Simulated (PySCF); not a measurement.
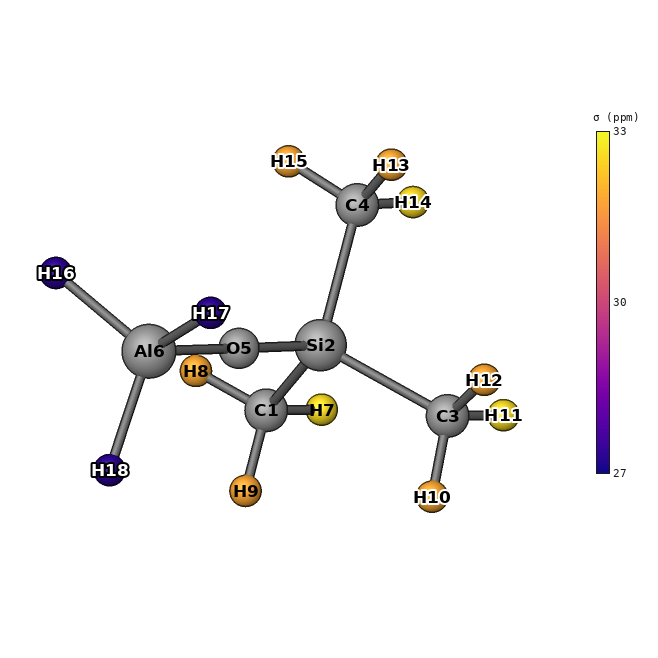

Atoms are coloured by their isotropic NMR shieldings (H only, the others grey). The species has charge −1 and is a spin singlet. Geometry: an end point of a reaction path computed with GFN2-xTB. Level of theory: GIAO PBE0/pcSseg-1 NMR shielding, non-relativistic, gas phase (PySCF 2.14.0).

List the isotropic NMR shieldings of the H atoms.

```
atom  σ (ppm)
  H7    32.58
  H8    31.86
  H9    31.82
 H10    31.85
 H11    32.58
 H12    31.82
 H13    31.85
 H14    32.57
 H15    31.82
 H16    27.34
 H17    27.34
 H18    27.33
```

Time and hardware: the PBE0/pcSseg-1 NMR shielding run behind this (18 atoms in its input) took 20 s of wall time on one thread of Arm Neoverse V1, with a peak memory of 0.81 GiB. The host was shared with other jobs.
